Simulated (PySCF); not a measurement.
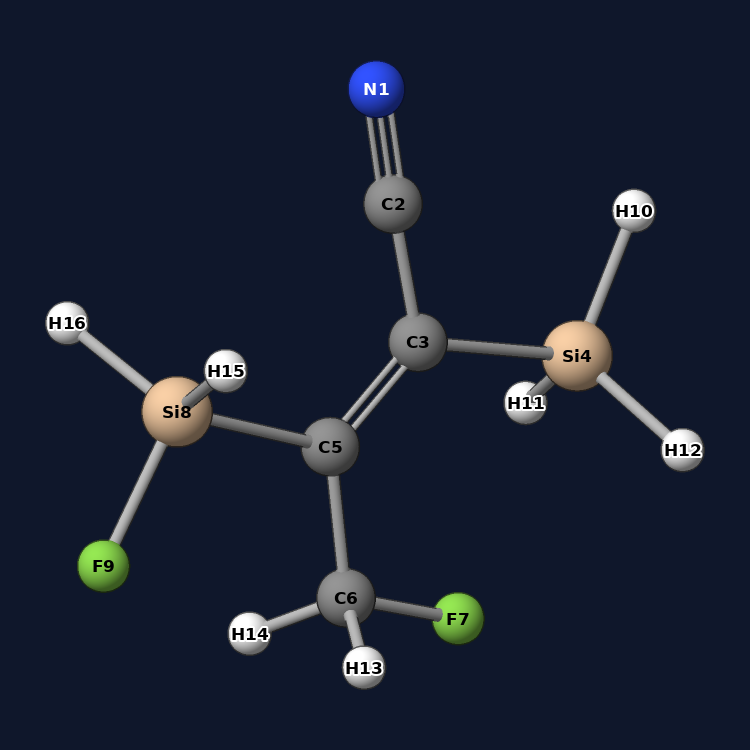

The questions are on isotropic NMR shieldings of the H atoms. The computed structure is the end point of a GFN2-xTB optimisation. No frequency run is at hand to confirm it as a minimum. Properties computed with GIAO PBE0/pcSseg-1 NMR shielding, non-relativistic, gas phase (PySCF 2.14.0).

Which H atom is the most shielded (lowest chemical shift)?

Answer. H10 (27.56 ppm).

Which H atom is the least shielded (highest chemical shift)?

Answer. H13, H14 (25.80 ppm).

How wide is the range of H shifts?

Answer. 1.76 ppm.

Give the isotropic NMR shieldings of the H atoms atom by atom.

```tsv
atom	σ (ppm)
H10	27.56
H11	27.16
H12	27.16
H13	25.80
H14	25.80
H15	26.19
H16	26.18
```

The geometry is semi-empirical. Around Si such bond lengths and angles can be off by a tenth of an ångström or more and by several degrees, and values that hang on the shape move with them.

Timing: the PBE0/pcSseg-1 NMR shielding run behind this (16 atoms in its input) took 77 s (wall time) on one thread of Arm Neoverse N1, with a peak memory of 0.91 GiB. The host was shared with other jobs, which can slow a run.
